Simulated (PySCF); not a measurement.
```tsv
atom	x (Å)	y (Å)	z (Å)
C	4.4560	0.5334	0.5552
C	3.4191	0.1433	0.0946
C	2.1832	-0.3340	-0.4860
O	2.1253	-0.8652	-1.5650
O	1.1496	-0.1206	0.3000
Si	-0.4034	-0.5433	-0.1614
C	-0.9349	0.3398	-1.7501
N	-1.2356	0.1188	1.1805
C	-2.6692	0.0541	1.3164
H	5.3630	0.8749	0.9616
H	-0.4191	-2.0030	-0.3201
H	-0.8964	1.4204	-1.6306
H	-1.9471	0.0737	-2.0377
H	-0.2785	0.0733	-2.5730
H	-0.7700	0.1099	2.0761
H	-3.1178	0.1531	0.3319
H	-3.0249	0.8707	1.9467
H	-3.0081	-0.8929	1.7494
```

Geometry: GFN2-xTB.

The calculation used PBE0/pcSseg-1, SCF density, gas phase, non-relativistic (PySCF 2.14.0).

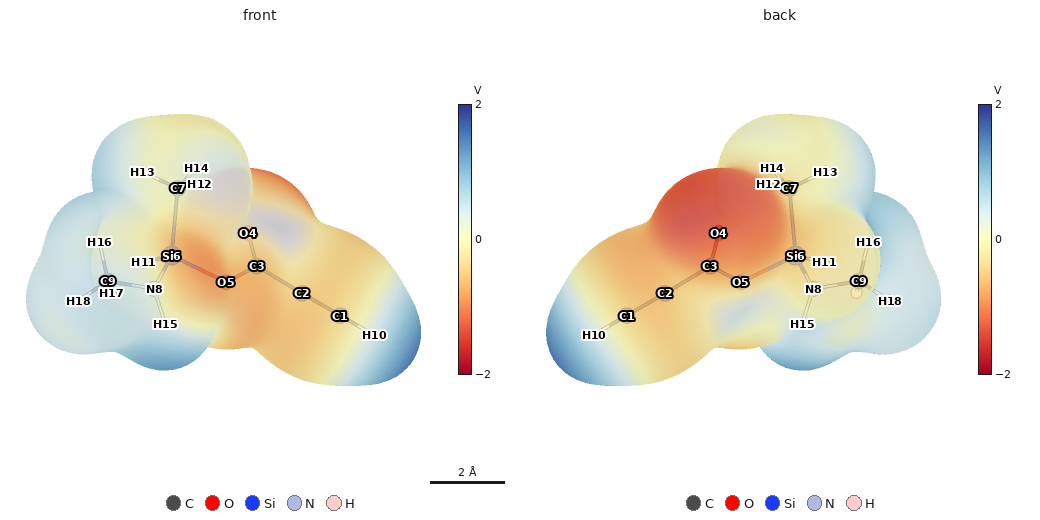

C₅H₉NO₂Si. The electrostatic potential painted on the density surface at 0.001 e/bohr³, seen from the front and from behind; red is negative and blue positive.

### Describe the electrostatic potential map.

The most negative region (about −1.5 V, or −35 kcal/mol for a unit charge) lies over O4, the most positive (about +1.5 V, or +35 kcal/mol for a unit charge) over H10. O4 is a likely acceptor of a hydrogen bond.

Cost: the PBE0/pcSseg-1 NMR shielding run behind this (18 atoms in its input) took 55 s of wall time on one thread of Arm Neoverse V1, with a peak memory of 0.92 GiB. The host was shared with other jobs, which can slow a run.
